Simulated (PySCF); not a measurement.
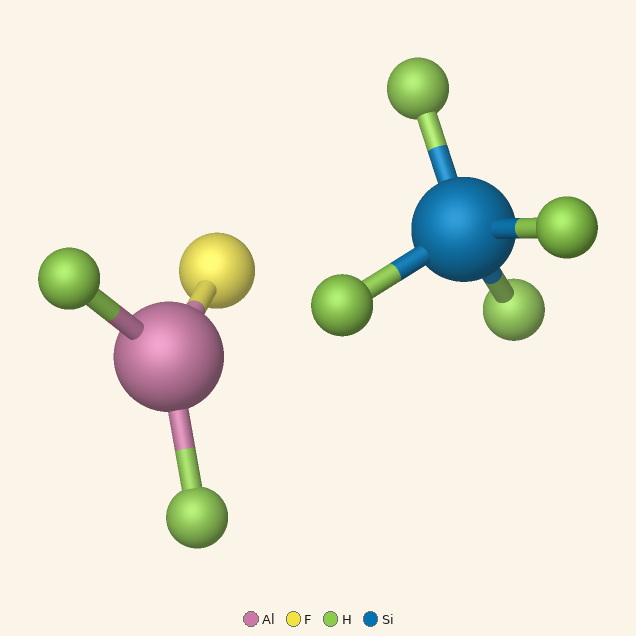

Computed geometry: PBE0-D4/def2-TZVP optimisation. No frequency run is at hand to confirm it as a minimum. Method: RKS B3LYP-D4/6-31G, density fitting (PySCF 2.14.0).

Q: What is the dispersion correction?

A: −22.3 kJ/mol.

The B3LYP-D4/6-31G run behind this (9 atoms in its input) needed 2.5 s on 4 threads of Arm Neoverse V1. The host was shared with other jobs, which can slow a run.
